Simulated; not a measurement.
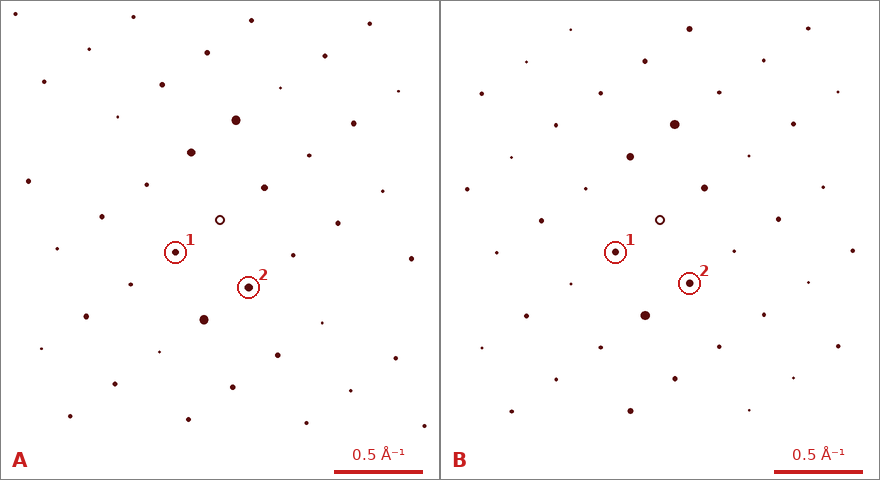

Kinematic electron diffraction patterns (300 kV, B = 0.5 Å², same scale) along [011] of the run's own cell, for the start and the end of one relaxation of Zn2HO4 with DFT, PAW plane waves, pbe. k mesh 6×6×6. The start is a generated model structure, and the relaxation ends in the nearest stationary point of its symmetry, not necessarily the ground state. Spot 1 is -1 0 0 and spot 2 is 0 -1 1 in both.

Start structure:

```
Zn H O
1.0
     0.00000    3.34976    0.00000
     3.34976    0.00000    0.00000
     1.67488    1.67488   -5.08061
Zn H O
2 1 4
Cartesian
  1.6749 1.6749 -1.5242
  3.3498 3.3498 -3.5564
  0.0000 0.0000 0.0000
  1.6749 3.3498 -2.5403
  3.3498 1.6749 -2.5403
  0.0000 1.6749 0.0000
  1.6749 0.0000 0.0000
```

**Which pattern belongs to the start structure, and which to the relaxed one?**

A is the start: its cell gives d(1) = 3.181 Å, d(2) = 2.382 Å and an angle of 77.3°. B is the relaxed structure, with d(1) = 3.192 Å (+0.3 %), d(2) = 2.499 Å (+4.9 %) and 79.3°.

**Name reflections whose intensity changes strongly on relaxation.**

0 2 -2 goes from 12 to 3.2 % of the strongest spot.

**Summarise the relaxation behind the change.**

The volume changed by +10.2 % to 8.98 Å³ an atom; with the mean shift removed, the atoms moved by up to 0.15 Å relative to the cell; the space group stayed I4/mmm (No. 139); the free energy fell by 100 meV an atom. Relaxed cell: a = 3.325 Å, b = 3.325 Å, c = 6.151 Å, α = 74.32°, β = 74.32°, γ = 90.00°.

The run behind this (7 atoms in its input) took 53 s of wall time on 2 threads (processor not recorded). Command: `dft run input.yaml --threads 2 --pin off --max-ram 3584MiB --backend cpu --events-out ev --progress --plain --runs-dir out`. The program was a development build.
